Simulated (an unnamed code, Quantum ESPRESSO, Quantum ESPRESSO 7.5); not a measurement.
# Ballistic transmission: Sb chain with one C atom in line

How well does the junction conduct in the ballistic limit? It is: Sb chain with one C atom in line.

Main program and level: Quantum ESPRESSO 7.5; plane-wave DFT, PBEsol, GBRV ultrasoft pseudopotentials (cross-check by the unnamed code with PAW datasets).

## (1) The starting structure

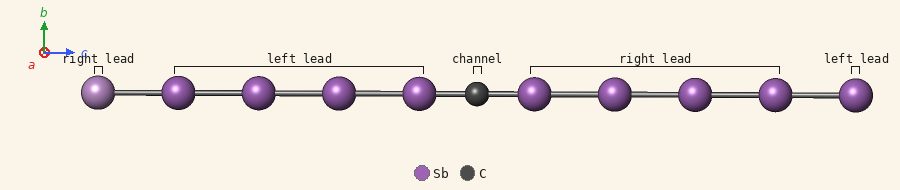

Start, viewed from the side, with the c axis across the page; antimony purple, carbon dark grey. Some periodic images of atoms are drawn too.

The cell holds 9 atoms: 8 Sb and 1 C. Cell: a = 7.500 Å, b = 7.500 Å, c = 23.190 Å, α = 90.0°, β = 90.0°, γ = 90.0°. Regions: left lead, 4 atoms (4 Sb); channel, 1 atom (1 C); right lead, 4 atoms (4 Sb). Vacuum lies along a and b. The structure is stacked along c, and the current runs across the ab planes.

## (2) SCF with pw.x

One periodic cell holds a stretch of lead, the junction and more lead; the atoms stay as built.

scf.in reads:

```
&control
  prefix = 'scf'
  outdir = './out'
  pseudo_dir = './pseudo'
  calculation = 'scf'
  tprnfor = .true.
/
&system
  ibrav = 0
  nat = 9
  ntyp = 2
  ecutwfc = 34
  ecutrho = 170
  occupations = 'smearing'
  smearing = 'mv'
  degauss = 0.01
/
&electrons
  conv_thr = 1e-07
  mixing_beta = 0.25
  electron_maxstep = 120
  mixing_mode = 'local-TF'
/
ATOMIC_SPECIES
  Sb  121.7600  sb_pbesol_v1.4.uspp.F.UPF
  C   12.0110  c_pbesol_v1.2.uspp.F.UPF
CELL_PARAMETERS angstrom
  7.50000000000000 0.00000000000000 0.00000000000000
  0.00000000000000 7.50000000000000 0.00000000000000
  0.00000000000000 0.00000000000000 23.19000000000000
ATOMIC_POSITIONS crystal
  Sb  0.500000000000 0.500000000000 0.000000000000
  Sb  0.500000000000 0.500000000000 0.118585597240
  Sb  0.500000000000 0.500000000000 0.237171194480
  Sb  0.500000000000 0.500000000000 0.355756791721
  C   0.500000000000 0.500000000000 0.440707201380
  Sb  0.500000000000 0.500000000000 0.525657611039
  Sb  0.500000000000 0.500000000000 0.644243208279
  Sb  0.500000000000 0.500000000000 0.762828805520
  Sb  0.500000000000 0.500000000000 0.881414402760
K_POINTS automatic
  1 1 3 0 0 0
```

Run with:

```bash
$ OMP_NUM_THREADS=1 mpirun -n 2 pw.x -nk 1 -in scf.in > scf.out
```

The log of the run:

```text
Program PWSCF v.7.5 starts
[citation notice left out]

     Parallel version (MPI & OpenMP), running on       2 processor cores
     Number of MPI processes:                 2
     Threads/MPI process:                     1

     MPI processes distributed on     1 nodes
[...]
Current dimensions of program PWSCF are:
     Max number of different atomic species (ntypx) = 10
     Max number of k-points (npk) =  40000
     Max angular momentum in pseudopotentials (lmaxx) =  4
     Message from routine setup:
     using ibrav=0 with symmetry is DISCOURAGED, use correct ibrav instead

     R & G space division:  proc/nbgrp/npool/nimage =       2
     Subspace diagonalization in iterative solution of the eigenvalue problem:
     a serial algorithm will be used

     Parallelization info
     --------------------
     sticks:   dense  smooth     PW     G-vecs:    dense   smooth      PW
     Min        1354    1088    276               164690   117870   15102
     Max        1355    1089    277               164703   117877   15109
     Sum        2709    2177    553               329393   235747   30211

     Using Slab Decomposition

     bravais-lattice index     =            0
     lattice parameter (alat)  =      14.1729  a.u.
     unit-cell volume          =    8802.7806 (a.u.)^3
     number of atoms/cell      =            9
     number of atomic types    =            2
     number of electrons       =       124.00
     number of Kohn-Sham states=           74
     kinetic-energy cutoff     =      34.0000  Ry
     charge density cutoff     =     170.0000  Ry
     scf convergence threshold =      1.0E-07
     mixing beta               =       0.2500
     number of iterations used =            8  local-TF  mixing
     Exchange-correlation= SLA  PW   PSX  PSC
                           (   1   4  10   8   0   0   0)

     celldm(1)=  14.172946  celldm(2)=   0.000000  celldm(3)=   0.000000
     celldm(4)=   0.000000  celldm(5)=   0.000000  celldm(6)=   0.000000

     crystal axes: (cart. coord. in units of alat)
               a(1) = (   1.000000   0.000000   0.000000 )
               a(2) = (   0.000000   1.000000   0.000000 )
               a(3) = (   0.000000   0.000000   3.092000 )

     reciprocal axes: (cart. coord. in units 2 pi/alat)
               b(1) = (  1.000000  0.000000  0.000000 )
               b(2) = (  0.000000  1.000000  0.000000 )
               b(3) = (  0.000000  0.000000  0.323415 )

     PseudoPot. # 1 for Sb read from file:
     ./pseudo/sb_pbesol_v1.4.uspp.F.UPF
     Pseudo is Ultrasoft + core correction, Zval = 15.0
     Generated by new atomic code, or converted to UPF format
     Using radial grid of  891 points,  6 beta functions with:
                l(1) =   0
                l(2) =   0
                l(3) =   1
                l(4) =   1
                l(5) =   2
                l(6) =   2
     Q(r) pseudized with  8 coefficients,  rinner =    1.350   1.350   1.350
                                                       1.350   1.350

     PseudoPot. # 2 for C  read from file:
     ./pseudo/c_pbesol_v1.2.uspp.F.UPF
     Pseudo is Ultrasoft + core correction, Zval =  4.0
     Generated by new atomic code, or converted to UPF format
     Using radial grid of  721 points,  4 beta functions with:
                l(1) =   0
                l(2) =   0
                l(3) =   1
                l(4) =   1
     Q(r) pseudized with  8 coefficients,  rinner =    1.100   1.100   1.100

     atomic species   valence    mass     pseudopotential
     Sb               15.00   121.76000     Sb( 1.00)
     C                 4.00    12.01100     C ( 1.00)

      8 Sym. Ops. (no inversion) found

   Cartesian axes

     site n.     atom                  positions (alat units)
         1        Sb     tau(   1) = (   0.5000000   0.5000000   0.0000000  )
         2        Sb     tau(   2) = (   0.5000000   0.5000000   0.3666667  )
         3        Sb     tau(   3) = (   0.5000000   0.5000000   0.7333333  )
         4        Sb     tau(   4) = (   0.5000000   0.5000000   1.1000000  )
         5        C      tau(   5) = (   0.5000000   0.5000000   1.3626667  )
         6        Sb     tau(   6) = (   0.5000000   0.5000000   1.6253333  )
         7        Sb     tau(   7) = (   0.5000000   0.5000000   1.9920000  )
         8        Sb     tau(   8) = (   0.5000000   0.5000000   2.3586667  )
         9        Sb     tau(   9) = (   0.5000000   0.5000000   2.7253333  )

     number of k points=     2  Marzari-Vanderbilt smearing, width (Ry)=  0.0100
                       cart. coord. in units 2pi/alat
        k(    1) = (   0.0000000   0.0000000   0.0000000), wk =   0.6666667
        k(    2) = (   0.0000000   0.0000000   0.1078051), wk =   1.3333333

     Dense  grid:   329393 G-vectors     FFT dimensions: (  60,  60, 192)

     Smooth grid:   235747 G-vectors     FFT dimensions: (  54,  54, 180)

     Estimated max dynamical RAM per process >     707.05 MB

     Estimated total dynamical RAM >       1.38 GB

     Initial potential from superposition of free atoms

     starting charge     115.9999, renormalised to     124.0000

     negative rho (up, down):  8.765E-04 0.000E+00
     Starting wfcs are   76 randomized atomic wfcs

     total cpu time spent up to now is        3.2 secs

     per-process dynamical memory:   179.4 Mb

     Self-consistent Calculation

     iteration #  1     ecut=    34.00 Ry     beta= 0.25
     Davidson diagonalization with overlap
     ethr =  1.00E-02,  avg # of iterations = 11.0

     negative rho (up, down):  1.065E-01 0.000E+00

     total cpu time spent up to now is       13.8 secs

     total energy              =   -1490.05109609 Ry
     estimated scf accuracy    <      10.98373706 Ry

     iteration #  2     ecut=    34.00 Ry     beta= 0.25
[...]
negative rho (up, down):  7.904E-01 0.000E+00

[...]
total energy              =   -1486.25651659 Ry
     estimated scf accuracy    <       7.68263576 Ry

     iteration #  3     ecut=    34.00 Ry     beta= 0.25
[...]
negative rho (up, down):  7.666E-01 0.000E+00

[...]
total energy              =   -1487.27714331 Ry
     estimated scf accuracy    <       0.90651948 Ry

     iteration #  4     ecut=    34.00 Ry     beta= 0.25
[...]
negative rho (up, down):  7.808E-01 0.000E+00

[...]
total energy              =   -1487.24328468 Ry
     estimated scf accuracy    <       0.31249783 Ry

[...]
total energy              =   -1487.17264004 Ry
     estimated scf accuracy    <       0.10601166 Ry

     iteration #  7     ecut=    34.00 Ry     beta= 0.25
[...]
Minimization algorithm failed to find Fermi energy: reverting to bisection
     Possible cause: smearing is larger than the electronic band-gap.

     negative rho (up, down):  2.802E-01 0.000E+00

[...]
total energy              =   -1487.18423033 Ry
     estimated scf accuracy    <       0.02117706 Ry

     iteration #  8     ecut=    34.00 Ry     beta= 0.25
[...]
Minimization algorithm failed to find Fermi energy: reverting to bisection
     Possible cause: smearing is larger than the electronic band-gap.

     negative rho (up, down):  4.079E-02 0.000E+00

[...]
total energy              =   -1487.17064738 Ry
     estimated scf accuracy    <       0.00775667 Ry

     iteration #  9     ecut=    34.00 Ry     beta= 0.25
[...]
Minimization algorithm failed to find Fermi energy: reverting to bisection
     Possible cause: smearing is larger than the electronic band-gap.

     negative rho (up, down):  1.102E-02 0.000E+00

[...]
total energy              =   -1487.17146244 Ry
     estimated scf accuracy    <       0.00103478 Ry

     iteration # 10     ecut=    34.00 Ry     beta= 0.25
[...]
Minimization algorithm failed to find Fermi energy: reverting to bisection
     Possible cause: smearing is larger than the electronic band-gap.

     negative rho (up, down):  1.289E-03 0.000E+00

[...]
total energy              =   -1487.17133401 Ry
     estimated scf accuracy    <       0.00024478 Ry

     iteration # 11     ecut=    34.00 Ry     beta= 0.25
[...]
Minimization algorithm failed to find Fermi energy: reverting to bisection
     Possible cause: smearing is larger than the electronic band-gap.

     negative rho (up, down):  8.147E-04 0.000E+00

[...]
total energy              =   -1487.17133165 Ry
     estimated scf accuracy    <       0.00004158 Ry

     iteration # 12     ecut=    34.00 Ry     beta= 0.25
[...]
Minimization algorithm failed to find Fermi energy: reverting to bisection
     Possible cause: smearing is larger than the electronic band-gap.

     negative rho (up, down):  4.529E-05 0.000E+00

[...]
total energy              =   -1487.17131930 Ry
     estimated scf accuracy    <       0.00001985 Ry

     iteration # 13     ecut=    34.00 Ry     beta= 0.25
[...]
Minimization algorithm failed to find Fermi energy: reverting to bisection
     Possible cause: smearing is larger than the electronic band-gap.

     negative rho (up, down):  3.238E-05 0.000E+00

[...]
total energy              =   -1487.17131427 Ry
     estimated scf accuracy    <       0.00000594 Ry

     iteration # 14     ecut=    34.00 Ry     beta= 0.25
[...]
Minimization algorithm failed to find Fermi energy: reverting to bisection
     Possible cause: smearing is larger than the electronic band-gap.

     negative rho (up, down):  1.079E-04 0.000E+00

[...]
total energy              =   -1487.17132812 Ry
     estimated scf accuracy    <       0.00000348 Ry

     iteration # 15     ecut=    34.00 Ry     beta= 0.25
[...]
Minimization algorithm failed to find Fermi energy: reverting to bisection
     Possible cause: smearing is larger than the electronic band-gap.

     negative rho (up, down):  1.358E-04 0.000E+00

[...]
total energy              =   -1487.17132799 Ry
     estimated scf accuracy    <       0.00000092 Ry

     iteration # 16     ecut=    34.00 Ry     beta= 0.25
[...]
Minimization algorithm failed to find Fermi energy: reverting to bisection
     Possible cause: smearing is larger than the electronic band-gap.

     negative rho (up, down):  1.784E-04 0.000E+00

[...]
total energy              =   -1487.17132773 Ry
     estimated scf accuracy    <       0.00000054 Ry

     iteration # 17     ecut=    34.00 Ry     beta= 0.25
[...]
Minimization algorithm failed to find Fermi energy: reverting to bisection
     Possible cause: smearing is larger than the electronic band-gap.

     negative rho (up, down):  1.757E-04 0.000E+00

[...]
End of self-consistent calculation

          k = 0.0000 0.0000 0.0000 ( 29561 PWs)   bands (ev):

   -31.0710 -31.0508 -31.0012 -30.8845 -30.8486 -30.8486 -30.8452 -30.8449
   -30.8446 -30.8445 -30.8437 -30.8437 -30.8282 -30.8282 -30.8196 -30.7779
   -30.7779 -30.7653 -30.7653 -30.7460 -30.7445 -30.7445 -30.7385 -30.7375
   -30.7331 -30.7325 -30.7279 -30.7275 -30.7248 -30.7247 -30.6968 -30.6968
   -30.6965 -30.6964 -30.6802 -30.6802 -30.6686 -30.6686 -30.6270 -30.5767
   -13.8693 -12.3147 -12.2600 -11.6046 -11.5656 -10.3723 -10.0880  -8.5629
    -7.7735  -5.6763  -5.0042  -4.2818  -4.2818  -3.6074  -3.6074  -3.4672
    -3.4672  -2.7755  -2.7755  -2.6720  -2.6720  -2.4937  -1.6224  -1.4627
    -1.4627  -1.4259  -1.4259  -0.3333  -0.3333   0.3760   0.3760   1.1667
     1.2936   1.5318

          k = 0.0000 0.0000 0.1078 ( 29462 PWs)   bands (ev):

   -31.0694 -31.0532 -30.9990 -30.8863 -30.8475 -30.8475 -30.8449 -30.8448
   -30.8446 -30.8446 -30.8446 -30.8442 -30.8273 -30.8273 -30.8163 -30.7790
   -30.7790 -30.7636 -30.7636 -30.7470 -30.7451 -30.7451 -30.7382 -30.7374
   -30.7329 -30.7323 -30.7277 -30.7272 -30.7246 -30.7246 -30.6966 -30.6966
   -30.6963 -30.6963 -30.6800 -30.6800 -30.6684 -30.6684 -30.6263 -30.5762
   -13.8693 -12.3715 -12.1249 -11.8917 -11.2163 -10.7492  -9.6776  -8.9359
    -7.3900  -6.1942  -4.4016  -4.2810  -4.2810  -3.6568  -3.6568  -3.3382
    -3.3382  -3.1409  -3.0472  -3.0472  -2.3365  -2.3365  -1.9050  -1.9050
    -0.9842  -0.9842  -0.9534  -0.5321  -0.5321   0.4361   0.4361   0.5015
     1.3455   1.4415

     the Fermi energy is    -2.2145 ev

!    total energy              =   -1487.17132821 Ry
     estimated scf accuracy    <       0.00000003 Ry
     smearing contrib. (-TS)   =       0.00254067 Ry
     internal energy E=F+TS    =   -1487.17386888 Ry

     The total energy is F=E-TS. E is the sum of the following terms:
     one-electron contribution =   -1731.72396433 Ry
     hartree contribution      =     881.80565487 Ry
     xc contribution           =    -350.87370472 Ry
     ewald contribution        =    -286.38185470 Ry

     convergence has been achieved in  17 iterations

     negative rho (up, down):  1.757E-04 0.000E+00

     Forces acting on atoms (cartesian axes, Ry/au):

     atom    1 type  1   force =     0.00000000    0.00000000    0.03106452
     atom    2 type  1   force =     0.00000000    0.00000000   -0.01152916
     atom    3 type  1   force =     0.00000000    0.00000000   -0.03285631
     atom    4 type  1   force =     0.00000000    0.00000000    0.02155022
     atom    5 type  2   force =     0.00000000    0.00000000    0.00001325
     atom    6 type  1   force =     0.00000000    0.00000000   -0.02155505
     atom    7 type  1   force =     0.00000000    0.00000000    0.03285623
     atom    8 type  1   force =     0.00000000    0.00000000    0.01152629
     atom    9 type  1   force =     0.00000000    0.00000000   -0.03106998

     Total force =     0.072693     Total SCF correction =     0.000474

[...]
=------------------------------------------------------------------------------=
   JOB DONE.
=------------------------------------------------------------------------------=
```

Wall time 2.3 min (2 MPI ranks of Arm Neoverse V1, shared host); peak memory 1.4 GiB.

This step gave:

```
free energy  : -20233.9967 eV
Fermi energy : -2.215 eV
```

The program's own clock; routines nest. Time by routine:

```
     routine  wall time (s)  calls
       PWSCF          138.2      1
   electrons          133.2      1
     c_bands          81.06     17
     cegterg          79.63     34
       h_psi          55.37    168
        fftw             50  14506
    vloc_psi          43.98    168
    sum_band          23.88     17
     mix_rho          14.77     17
        newd          11.84     18
        ffts           9.66   2003
      calbec           8.21    210
h_psi:calbec           5.45    168
  add_vuspsi           5.42    168
```

The run needed 17 iterations to bring the estimated error under 1e-07 Ry; the largest force on any atom, held or free, is 0.84 eV/Å.

(Continued in part 2 of 4.)

[Logs are printed without paths, hosts, clocks, repeated set-up lines and the standing remarks that a program may print on its own settings, such as how far it seeks lower states.]

[Hosts, paths, dates, database ids (printed as entryN), source tags and the programs' standing remarks are cut or masked in the printed files.]

[Maps of the electrostatic potential energy from the unnamed code leave out the sawtooth potential of an applied field or a dipole correction, so their vacuum need not be flat; planar profiles and work functions include it.]
